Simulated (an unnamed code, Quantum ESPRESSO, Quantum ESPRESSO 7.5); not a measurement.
# Mg(0001), 4 layers, one monolayer of Zn on top sites: vacuum level and surface dipole

Wanted: work functions and the surface dipole of Mg(0001), 4 layers, one monolayer of Zn on top sites at several levels, with their cost.

Calculated with Quantum ESPRESSO 7.5; plane-wave DFT, PBE, GBRV ultrasoft pseudopotentials (geometry and cross-check by the unnamed code with PAW datasets; geometry under PBE).

### 1. Set-up

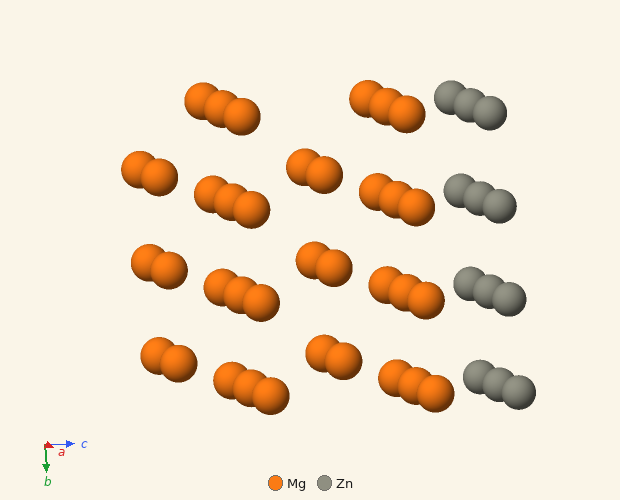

The starting structure, seen from the side, with the c axis across the page (magnesium orange, zinc grey). 2×3×1 cells are drawn. Some periodic images of atoms are drawn too.

The cell holds 5 atoms: 4 Mg and 1 Zn. Cell: a = 3.210 Å, b = 3.210 Å, c = 26.820 Å, α = 90.0°, β = 90.0°, γ = 60.0°. It derives from Mg. Vacuum lies along c.

As a file:

```cif
data_structure
_symmetry_space_group_name_H-M 'P 1'
_symmetry_Int_Tables_number 1
_cell_length_a 3.2100
_cell_length_b 3.2100
_cell_length_c 26.8196
_cell_angle_alpha 90.000
_cell_angle_beta 90.000
_cell_angle_gamma 60.000
_cell_volume 239.33
loop_
_atom_site_label
_atom_site_type_symbol
_atom_site_fract_x
_atom_site_fract_y
_atom_site_fract_z
_atom_site_occupancy
Mg1 Mg 0.66667 0.66667 0.30948 1
Mg2 Mg 0.00000 0.00000 0.40666 1
Mg3 Mg 0.66667 0.66667 0.50385 1
Mg4 Mg 0.00000 0.00000 0.60104 1
Zn5 Zn 0.00000 0.00000 0.69910 1
```

### 2. Geometry from the unnamed code

A relaxation in the unnamed code fixes the structure of this slab for the runs on it.

input.yaml

```yaml
crystal:
  lattice:
    - [3.21, 0.0, 0.0]
    - [1.605, 2.7799415461, 0.0]
    - [0.0, 0.0, 26.81956]
  atoms:
    - { symbol: Mg, position: [0.6666666667, 0.6666666667, 0.3094756215] }
    - { symbol: Mg, position: [0.0, 0.0, 0.4066628983] }
    - { symbol: Mg, position: [0.6666666667, 0.6666666667, 0.503850175] }
    - { symbol: Mg, position: [0.0, 0.0, 0.6010374518] }
    - { symbol: Zn, position: [0.0, 0.0, 0.699100209] }
kpoints:
  mp_grid: { grid: [12, 12, 1] }
hamiltonian:
  xc: pbe
scf:
  occupations: { method: fermi_dirac, width: 0.1 }
  convergence: { dr2_threshold: 1.0e-08 }
efield:
  axis: 3
  dipole_correction: true
  ramp_position: 0.97
  ramp_width: 0.04
relax:
  f_tol: 0.01
  constraints: [{ sites: [0, 1] }]
output:
  write_potential: true
  write_density: true
  volumetric_format: npy
```

Launch:

```sh
> dft run input.yaml --threads 4 --pin off --max-ram 8192MiB --backend cpu --events-out ev --progress --plain --runs-dir out
```

Numbers of over 12 decimals in the logs are rounded to 6 here.

The program printed:

```text
Engine: dft, aarch64-unknown-linux-gnu
Pseudopotentials: kind: paw
Pseudopotential: Mg, paw, valence charge 10, recommended cutoff 420 eV (normal), Mg.paw
Pseudopotential: Zn, paw, valence charge 12, recommended cutoff 420 eV (normal), Zn.paw
Functional definition: PBE
  parameter kappa = 0.804
  parameter beta = 0.066725
  exchange = pbe_x(kappa = kappa, mu = beta*pi^2/3)
  correlation = pbe_c(beta = beta)
Crystal: 5 atoms, lattice volume = 239.327 Å³
Basis set: ecut = 420 eV, 4745 PW (Γ), exchange–correlation on 48×48×360 points (8 copies of the dense FFT grid, shifted against one another)
Bands: 32, of which v1, the nominal top of the filled ones, is band 26 counted from 1 (25 counted from 0)
Symmetry: 6 space group operations
Space group: P3m1 (ITA 156), of the structure as read, at distance tolerance 6.2e-5 Å
k-points: 19 of 144 (time reversal used)
Non-local potential: Mg, projectors of the file, l = 0: 3, l = 1: 2, l = 2: 1
Non-local potential: Zn, projectors of the file, l = 0: 2, l = 1: 2, l = 2: 3, l = 3: 1
PAW form: soft (Blöchl's): semilocal exchange-correlation on the pseudo side does not see the compensation charge
PAW one-centre angular grid: Mg, 110 points (default); XC on 64 Gauss nodes
PAW one-centre angular grid: Zn, 590 points (default); XC on 64 Gauss nodes
Initial density: superposition of atomic densities (neutral atoms: chi_scale 0, normalization atom), corrected by the library's trained network
Initial wavefunctions: pseudopotential atomic-orbital guess
Functional: x = pbe(κ = 0.804, μ = 0.219515), c = pbe(β = 0.066725)
SCF iter   1: F=—  HF=-11013.216382 eV  |F-HF|=—  |Δ(HF+E_count)|=         —  Δρ=2.12e-3  dr2=8.13e-1  ethr=1.77e-3  p=-0.025 e·Å  D=-1.88e-2 V/Å  ΔV_dip=0.50 eV  dr2_dipole=5.12e-1  V_vac-E_F(+/−)=4.15/3.65 eV  ⟨swp⟩=10.6  Hψ=3279  notcnv=0
efield: sawtooth ramp at fractional position 0.9700 (set: `efield.ramp_position`, or a place that a band, a saddle search or an elastic batch's reference lends), width 0.0400; the density the first Hamiltonian is built on has a dipole p = -0.025 e·Å; the dipole correction subtracts the counter field D = -1.88e-2 V/Å, which shifts the + side's vacuum level by +0.50 eV against the − side's; the planar-averaged density in the ramp window peaks in size at 4.3e-5 e/Å³
preconditioner: auto → LDOS  [metal: Δε(μ)=0.092 eV  Ē_g=7.042 eV  σ=0.100 eV  W_gap=0.22  n_scr=18 (ndim 8)  ℏωp=10.7 eV  f_vac=0.469  D(μ)=2.73/eV (n_scr^D=12)  β→1.0]
SCF iter   2: F=—  HF=-11013.190211 eV  |F-HF|=—  |Δ(HF+E_count)|=   2.62e-2  Δρ=8.38e-4  dr2=2.03e-2  ethr=1.56e-3  p=-0.018 e·Å  D=-1.38e-2 V/Å  ΔV_dip=0.37 eV  dr2_dipole=1.40e-2  V_vac-E_F(+/−)=4.13/3.76 eV  ⟨swp⟩=1.5  Hψ=779  notcnv=0
SCF iter   3: F=—  HF=-11013.189887 eV  |F-HF|=—  |Δ(HF+E_count)|=   3.23e-4  Δρ=7.99e-4  dr2=3.14e-3  ethr=3.90e-5  p=-0.015 e·Å  D=-1.14e-2 V/Å  ΔV_dip=0.31 eV  dr2_dipole=1.48e-5  V_vac-E_F(+/−)=4.06/3.75 eV  ⟨swp⟩=2.0  Hψ=841  notcnv=0
SCF iter   4: F=—  HF=-11013.189237 eV  |F-HF|=—  |Δ(HF+E_count)|=   6.50e-4  Δρ=2.65e-4  dr2=1.09e-4  ethr=6.03e-6  p=-0.016 e·Å  D=-1.21e-2 V/Å  ΔV_dip=0.32 eV  dr2_dipole=1.25e-6  V_vac-E_F(+/−)=4.08/3.75 eV  ⟨swp⟩=2.0  Hψ=835  notcnv=0
SCF iter   5: F=—  HF=-11013.189194 eV  |F-HF|=—  |Δ(HF+E_count)|=   4.34e-5  Δρ=9.86e-5  dr2=2.65e-5  ethr=2.10e-7  p=-0.016 e·Å  D=-1.21e-2 V/Å  ΔV_dip=0.33 eV  dr2_dipole=3.30e-6  V_vac-E_F(+/−)=4.08/3.75 eV  ⟨swp⟩=2.0  Hψ=798  notcnv=0
SCF iter   6: F=—  HF=-11013.189234 eV  |F-HF|=—  |Δ(HF+E_count)|=   3.97e-5  Δρ=2.64e-5  dr2=2.26e-6  ethr=5.09e-8  p=-0.016 e·Å  D=-1.22e-2 V/Å  ΔV_dip=0.33 eV  dr2_dipole=1.33e-7  V_vac-E_F(+/−)=4.08/3.75 eV  ⟨swp⟩=2.0  Hψ=778  notcnv=0
SCF iter   7: F=—  HF=-11013.189207 eV  |F-HF|=—  |Δ(HF+E_count)|=   2.64e-5  Δρ=7.01e-6  dr2=1.73e-7  ethr=4.34e-9  p=-0.016 e·Å  D=-1.22e-2 V/Å  ΔV_dip=0.33 eV  dr2_dipole=3.39e-8  V_vac-E_F(+/−)=4.08/3.75 eV  ⟨swp⟩=2.0  Hψ=811  notcnv=0
SCF iter   8: F=—  HF=-11013.189207 eV  |F-HF|=—  |Δ(HF+E_count)|=   1.16e-8  Δρ=1.04e-6  dr2=1.09e-8  ethr=3.33e-10  p=-0.016 e·Å  D=-1.23e-2 V/Å  ΔV_dip=0.33 eV  dr2_dipole=6.66e-9  V_vac-E_F(+/−)=4.08/3.75 eV  ⟨swp⟩=2.0  Hψ=807  notcnv=0
SCF iter   9: F=-11013.189207 eV  HF=-11013.189207 eV  |F-HF|=4.38e-10  |Δ(HF+E_count)|=   2.02e-9  Δρ=2.36e-7  dr2=5.54e-10  ethr=1.92e-11  p=-0.016 e·Å  D=-1.23e-2 V/Å  ΔV_dip=0.33 eV  dr2_dipole=1.22e-10  V_vac-E_F(+/−)=4.08/3.75 eV  ⟨swp⟩=8.1  Hψ=3482  notcnv=0
SCF 1 converged in 9 iterations: F = -11013.189207 eV  dr2 = 5.54e-10
  greatest PAW one-centre occupation: 1.000 electrons in one spin orbital (limit 2), on the Mg atom at site 3 (counted from 0), in its partial waves of l = 0
relax step   1: F+E_penalty+E_count = -11013.18920727 eV  Δ(F+E_penalty+E_count) = +0.000e0 eV  max|allowed force component| = 4.160e-1 eV/Å  Δτ_max = 0.0000 Å  (9 SCF iters, accepted)
Initial density: handed on by an earlier stage of this run
Initial wavefunctions: those handed on with the density
iter 1 solved again at ethr=3.64e-5 eV; its pass at ethr=3.10e-3 eV (dr2=1.89e-2 eV) is discarded
SCF iter   1: F=—  HF=-11013.214944 eV  |F-HF|=—  |Δ(HF+E_count)|=         —  Δρ=6.42e-4  dr2=4.96e-3  ethr=3.64e-5  p=-0.016 e·Å  D=-1.23e-2 V/Å  ΔV_dip=0.33 eV  dr2_dipole=3.78e-4  V_vac-E_F(+/−)=4.08/3.75 eV  ⟨swp⟩=2.0  Hψ=2119  notcnv=0
efield: sawtooth ramp at fractional position 0.9700 (set: `efield.ramp_position`, or a place that a band, a saddle search or an elastic batch's reference lends), width 0.0400; the density the first Hamiltonian is built on has a dipole p = -0.016 e·Å; the dipole correction subtracts the counter field D = -1.23e-2 V/Å, which shifts the + side's vacuum level by +0.33 eV against the − side's; the planar-averaged density in the ramp window peaks in size at 5.2e-6 e/Å³
preconditioner: auto → LDOS  [metal: Δε(μ)=0.118 eV  Ē_g=7.158 eV  σ=0.100 eV  W_gap=0.29  n_scr=18 (ndim 8)  ℏωp=10.7 eV  f_vac=0.466  D(μ)=2.77/eV (n_scr^D=12)  β→1.0]
SCF iter   2: F=—  HF=-11013.214707 eV  |F-HF|=—  |Δ(HF+E_count)|=   2.37e-4  Δρ=7.37e-4  dr2=1.28e-3  ethr=9.55e-6  p=-0.016 e·Å  D=-1.24e-2 V/Å  ΔV_dip=0.33 eV  dr2_dipole=2.16e-4  V_vac-E_F(+/−)=4.08/3.75 eV  ⟨swp⟩=2.1  Hψ=828  notcnv=0
SCF iter   3: F=—  HF=-11013.214408 eV  |F-HF|=—  |Δ(HF+E_count)|=   2.99e-4  Δρ=3.04e-4  dr2=2.05e-4  ethr=2.46e-6  p=-0.016 e·Å  D=-1.22e-2 V/Å  ΔV_dip=0.33 eV  dr2_dipole=7.64e-6  V_vac-E_F(+/−)=4.08/3.75 eV  ⟨swp⟩=2.0  Hψ=788  notcnv=0
[...]
SCF iter   3: F=—  HF=-11013.224104 eV  |F-HF|=—  |Δ(HF+E_count)|=   6.16e-4  Δρ=4.32e-4  dr2=6.08e-4  ethr=4.03e-6  p=-0.015 e·Å  D=-1.16e-2 V/Å  ΔV_dip=0.31 eV  dr2_dipole=1.68e-4  V_vac-E_F(+/−)=4.06/3.75 eV  ⟨swp⟩=2.0  Hψ=793  notcnv=0
SCF iter   4: F=—  HF=-11013.223953 eV  |F-HF|=—  |Δ(HF+E_count)|=   1.51e-4  Δρ=7.28e-5  dr2=6.84e-5  ethr=1.17e-6  p=-0.015 e·Å  D=-1.15e-2 V/Å  ΔV_dip=0.31 eV  dr2_dipole=2.77e-5  V_vac-E_F(+/−)=4.06/3.75 eV  ⟨swp⟩=2.0  Hψ=708  notcnv=0
SCF iter   5: F=—  HF=-11013.223980 eV  |F-HF|=—  |Δ(HF+E_count)|=   2.70e-5  Δρ=4.35e-5  dr2=4.70e-6  ethr=1.32e-7  p=-0.015 e·Å  D=-1.15e-2 V/Å  ΔV_dip=0.31 eV  dr2_dipole=1.95e-8  V_vac-E_F(+/−)=4.06/3.75 eV  ⟨swp⟩=2.0  Hψ=741  notcnv=0
SCF iter   6: F=—  HF=-11013.223950 eV  |F-HF|=—  |Δ(HF+E_count)|=   2.98e-5  Δρ=5.71e-6  dr2=8.23e-7  ethr=9.05e-9  p=-0.015 e·Å  D=-1.15e-2 V/Å  ΔV_dip=0.31 eV  dr2_dipole=3.31e-7  V_vac-E_F(+/−)=4.06/3.75 eV  ⟨swp⟩=2.0  Hψ=814  notcnv=0
SCF iter   7: F=-11013.223950 eV  HF=-11013.223950 eV  |F-HF|=1.02e-8  |Δ(HF+E_count)|=   6.68e-8  Δρ=1.64e-6  dr2=9.33e-9  ethr=1.92e-11  p=-0.015 e·Å  D=-1.15e-2 V/Å  ΔV_dip=0.31 eV  dr2_dipole=5.17e-12  V_vac-E_F(+/−)=4.06/3.75 eV  ⟨swp⟩=8.2  Hψ=3915  notcnv=0
SCF 3 converged in 7 iterations: F = -11013.223950 eV  dr2 = 9.33e-9
  greatest PAW one-centre occupation: 1.000 electrons in one spin orbital (limit 2), on the Mg atom at site 2 (counted from 0), in its partial waves of l = 0
relax step   3: F+E_penalty+E_count = -11013.22394979 eV  Δ(F+E_penalty+E_count) = -9.609e-3 eV  max|allowed force component| = 2.331e-2 eV/Å  Δτ_max = 0.1124 Å  (7 SCF iters, accepted)
[...]
relax step   4: F+E_penalty+E_count = -11013.22392433 eV  Δ(F+E_penalty+E_count) = +2.545e-5 eV  max|allowed force component| = 2.358e-2 eV/Å  Δτ_max = 0.0404 Å  (8 SCF iters, rejected (line search))
SCF iter   1: F=—  HF=-11013.224093 eV  |F-HF|=—  |Δ(HF+E_count)|=         —  Δρ=2.55e-4  dr2=1.47e-3  ethr=3.13e-5  p=-0.015 e·Å  D=-1.14e-2 V/Å  ΔV_dip=0.31 eV  dr2_dipole=4.15e-4  V_vac-E_F(+/−)=4.06/3.76 eV  ⟨swp⟩=3.5  Hψ=1364  notcnv=0
efield: sawtooth ramp at fractional position 0.9700 (set: `efield.ramp_position`, or a place that a band, a saddle search or an elastic batch's reference lends), width 0.0400; the density the first Hamiltonian is built on has a dipole p = -0.015 e·Å; the dipole correction subtracts the counter field D = -1.14e-2 V/Å, which shifts the + side's vacuum level by +0.31 eV against the − side's; the planar-averaged density in the ramp window peaks in size at 4.6e-6 e/Å³
preconditioner: auto → LDOS  [metal: Δε(μ)=0.157 eV  Ē_g=7.095 eV  σ=0.100 eV  W_gap=0.37  n_scr=18 (ndim 8)  ℏωp=10.7 eV  f_vac=0.462  D(μ)=2.65/eV (n_scr^D=12)  β→1.0]
SCF iter   2: F=—  HF=-11013.224121 eV  |F-HF|=—  |Δ(HF+E_count)|=   2.80e-5  Δρ=1.24e-4  dr2=7.41e-4  ethr=2.83e-6  p=-0.015 e·Å  D=-1.15e-2 V/Å  ΔV_dip=0.31 eV  dr2_dipole=2.40e-4  V_vac-E_F(+/−)=4.06/3.76 eV  ⟨swp⟩=1.9  Hψ=794  notcnv=0
SCF iter   3: F=—  HF=-11013.224092 eV  |F-HF|=—  |Δ(HF+E_count)|=   2.92e-5  Δρ=6.03e-5  dr2=7.38e-5  ethr=1.42e-6  p=-0.015 e·Å  D=-1.14e-2 V/Å  ΔV_dip=0.31 eV  dr2_dipole=3.18e-5  V_vac-E_F(+/−)=4.06/3.75 eV  ⟨swp⟩=1.2  Hψ=616  notcnv=0
SCF iter   4: F=—  HF=-11013.224131 eV  |F-HF|=—  |Δ(HF+E_count)|=   3.94e-5  Δρ=1.04e-4  dr2=2.42e-5  ethr=1.42e-7  p=-0.015 e·Å  D=-1.15e-2 V/Å  ΔV_dip=0.31 eV  dr2_dipole=2.89e-6  V_vac-E_F(+/−)=4.06/3.75 eV  ⟨swp⟩=2.0  Hψ=792  notcnv=0
SCF iter   5: F=—  HF=-11013.224122 eV  |F-HF|=—  |Δ(HF+E_count)|=   8.66e-6  Δρ=2.95e-5  dr2=1.67e-6  ethr=4.66e-8  p=-0.015 e·Å  D=-1.15e-2 V/Å  ΔV_dip=0.31 eV  dr2_dipole=1.70e-9  V_vac-E_F(+/−)=4.06/3.75 eV  ⟨swp⟩=2.0  Hψ=802  notcnv=0
SCF iter   6: F=—  HF=-11013.224096 eV  |F-HF|=—  |Δ(HF+E_count)|=   2.60e-5  Δρ=3.57e-6  dr2=5.16e-8  ethr=3.20e-9  p=-0.015 e·Å  D=-1.15e-2 V/Å  ΔV_dip=0.31 eV  dr2_dipole=1.07e-8  V_vac-E_F(+/−)=4.06/3.75 eV  ⟨swp⟩=2.0  Hψ=765  notcnv=0
SCF iter   7: F=-11013.224096 eV  HF=-11013.224096 eV  |F-HF|=3.44e-9  |Δ(HF+E_count)|=   2.21e-8  Δρ=6.81e-7  dr2=5.33e-9  ethr=1.92e-11  p=-0.015 e·Å  D=-1.15e-2 V/Å  ΔV_dip=0.31 eV  dr2_dipole=6.57e-10  V_vac-E_F(+/−)=4.06/3.75 eV  ⟨swp⟩=9.0  Hψ=3640  notcnv=0
SCF 5 converged in 7 iterations: F = -11013.224096 eV  dr2 = 5.33e-9
relax step   5: F+E_penalty+E_count = -11013.22409623 eV  Δ(F+E_penalty+E_count) = -1.464e-4 eV  max|allowed force component| = 1.711e-3 eV/Å  Δτ_max = 0.0141 Å  (7 SCF iters, accepted)
NSCF: frozen V_eff on 19 k-points
the band table was solved once a step of the walk had ended and its energy, with any forces and stress, was formed, with the checks that follow a solve (2994 applications of the Hamiltonian). They found nothing against the state; the energy, forces and stress were not computed again (output.eigenvalues in the input reference)
WARN: The input density's exchange-correlation potential varies sharply where the density is thin. Do not read a vacuum level from v_tot or v_xc, or from such a field of the output density. On a cell that repeats whose density bears no net charge and no dipole along the vacuum's axis use v_es (v_loc + v_h of the components); under efield.dipole_correction with no amplitude use v_es + v_field, which holds any external [...]
SCF converged after 7 iterations
Free energy (F): -11013.224096 eV
Harris-Foulkes:  -11013.224096 eV  (|F-HF|=3.44e-9)
Internal energy: -11013.140450 eV  (E = F + TS)
E sigma→0 (E₀):  -11013.182273 eV
Entropy (-TS):   -0.083646 eV (-16.729 meV/atom)
Fermi energy:    0.757683 eV
Dipole field:    D = -0.011500 V/Å  (p = -0.015210 e·Å, saw-weighted, corrected)
Work function:   Φ+ = 4.0613 eV   Φ− = 3.7529 eV
Levels:          The Fermi level and band energies are counted from a zero that moves with the ramp; work functions are not
--- Per-component energies (eV) ---
  E_band       = -1689.861984
  E_kinetic    = 426.700857
  E_local      = -39828.334623  (includes V_loc(G=0)·N_el)
  E_nonlocal   = 995.434913
  E_hartree    = 18709.502705
  E_xc         = -247.957076
  E_vxc        = -194.433345  (∫ρ·V_xc dr)
  E_paw        = -2996.892974  (= ΣΔE_a)
  E_vpaw       = -508.591156  (= ΣTr[D̂ρ^β])
  E_aug_tail   = -0.000387  (compensation charges beyond the density's cutoff)
  E_efield     = 0.000087  (sawtooth field / dipole correction)
  E_vefield    = 0.362370  (∫n·V_field dr)
  E_ewald      = 11928.406046
  E_smearing   = -0.083646  (= −TS)
  E_closure    = 0.000000  (closes the sum)
  Σ components = -11013.224096   (vs F -11013.224096, Δ=0.00e0)
--- Forces (eV/Å), atoms counted from 1 ---
  atom   1  Mg     0.00000000    -0.00000000    -0.03610554
  atom   2  Mg    -0.00000000     0.00000000     0.03314395
  atom   3  Mg    -0.00000000    -0.00000000     0.00052203
  atom   4  Mg     0.00000000     0.00000000     0.00171104
  atom   5  Zn    -0.00000000    -0.00000000     0.00073086
  max |Σ_I F_I| component: 2.35e-6 eV/Å
--- Band table (eV; the first three rows and the last of 19) ---
  k-point 0: bands = [... 22 lower, -5.4353, -4.6901, -3.4703, -1.7949, -0.2665, 1.5904, 3.2329, 4.2340, ... 2 higher]
  k-point 1: bands = [... 22 lower, -5.3025, -4.5605, -3.3393, -1.6615, -0.1362, 1.7210, 3.3601, 4.3653, ... 2 higher]
  k-point 2: bands = [... 22 lower, -4.8995, -4.1673, -2.9461, -1.2634, 0.2525, 2.1059, 3.7349, 4.7567, ... 2 higher]
  k-point 18: bands = [... 22 lower, 0.4102, 0.4200, 0.5457, 0.9750, 1.0500, 1.1527, 1.9440, 2.4189, ... 2 higher]
--- Relaxed structure (5 steps of the walk, 4 accepted, 0 SCFs on fresh bases) ---
  F+E_penalty+E_count = -11013.22409623 eV   max|allowed force component| = 1.711e-3 eV/Å
  atoms:
    - { symbol: Mg, position: [0.666667, 0.666667, 0.3094756215] }
    - { symbol: Mg, position: [0, 0, 0.406663] }
    - { symbol: Mg, position: [0.666667, 0.666667, 0.503122] }
    - { symbol: Mg, position: [-1.3069880209750397e-18, 0, 0.599817] }
    - { symbol: Zn, position: [6.638522329834428e-18, 0, 0.705298] }
```

Wall time 12 s (4 threads of Arm Neoverse V1, shared host); peak memory 0.55 GiB.

Relaxation path:

| step | energy less that of the first step (eV) | largest force component (eV/Å) |
| --- | --- | --- |
| 1 | 0.0000 | 0.4160 |
| 2 | -0.0251 | 0.1856 |
| 3 | -0.0347 | 0.0233 |
| 4 | -0.0347 | 0.0236 |
| 5 | -0.0349 | 0.0017 |

Relaxation step 4 was tried and not accepted.

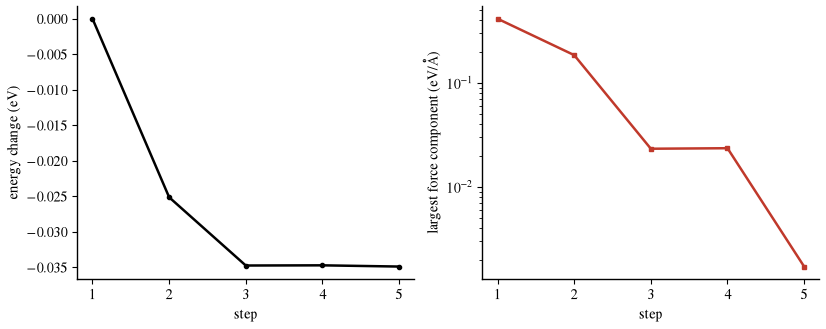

Energy and largest force along the relaxation.

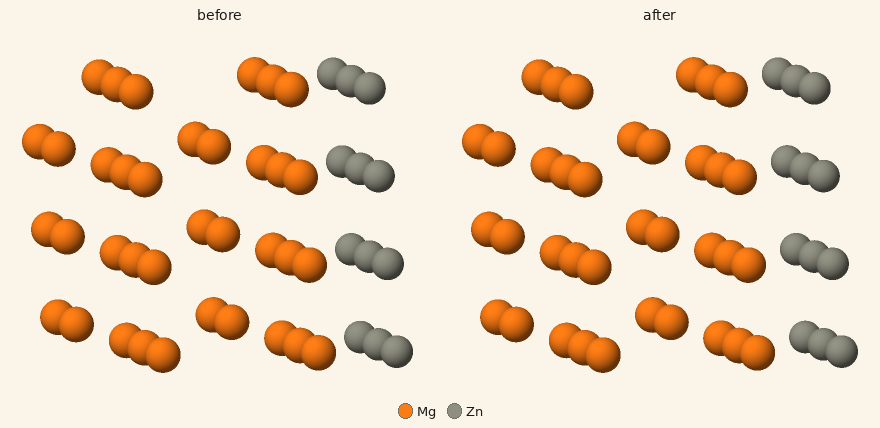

Before and after, at one scale.

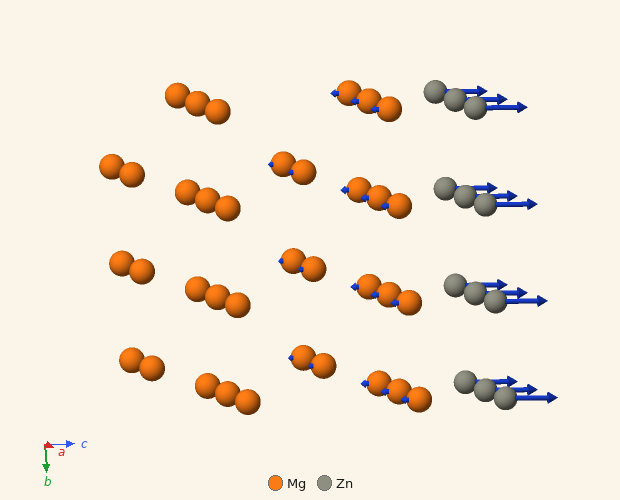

Displacements in the relaxation, exaggerated; the longest in the cell stands for 0.17 Å. 2×3×1 cells are drawn. Some periodic images of atoms are drawn too.

The atoms that moved most (Å):

| atom | dx | dy | dz | length |
| --- | --- | --- | --- | --- |
| Zn5 | 0.000 | 0.000 | 0.166 | 0.166 |
| Mg4 | 0.000 | 0.000 | -0.033 | 0.033 |
| Mg3 | 0.000 | 0.000 | -0.020 | 0.020 |

Final coordinates:

```cif
data_structure
_symmetry_space_group_name_H-M 'P 1'
_symmetry_Int_Tables_number 1
_cell_length_a 3.2100
_cell_length_b 3.2100
_cell_length_c 26.8196
_cell_angle_alpha 90.000
_cell_angle_beta 90.000
_cell_angle_gamma 60.000
_cell_volume 239.33
loop_
_atom_site_label
_atom_site_type_symbol
_atom_site_fract_x
_atom_site_fract_y
_atom_site_fract_z
_atom_site_occupancy
Mg1 Mg 0.66667 0.66667 0.30948 1
Mg2 Mg 0.00000 0.00000 0.40666 1
Mg3 Mg 0.66667 0.66667 0.50312 1
Mg4 Mg 0.00000 0.00000 0.59982 1
Zn5 Zn 0.00000 0.00000 0.70530 1
```

The relaxation lowers the energy by 7 meV an atom. Held were the atoms numbered 1 and 2; the forces quoted are those on the free ones.

Numbers from this step:

| Quantity | Value |
| --- | --- |
| free energy | -11013.2241 eV |
| energy at zero smearing | -11013.1823 eV |
| smearing term TS | 0.08365 eV |
| Fermi energy | 0.7577 eV |
| symmetry operations | 6 |
| work function of the upper face | 4.061 eV |
| work function of the lower face | 3.753 eV |
| dipole along the normal | -0.01521 e·Å |

(Continued in part 2 of 6.)

[Logs are printed without paths, hosts, clocks, repeated set-up lines and the standing remarks that a program may print on its own settings, such as how far it seeks lower states.]

[Hosts, paths, dates, database ids (printed as entryN), source tags and the programs' standing remarks are cut or masked in the printed files.]

[Maps of the electrostatic potential energy from the unnamed code leave out the sawtooth potential of an applied field or a dipole correction, so their vacuum need not be flat; planar profiles and work functions include it.]
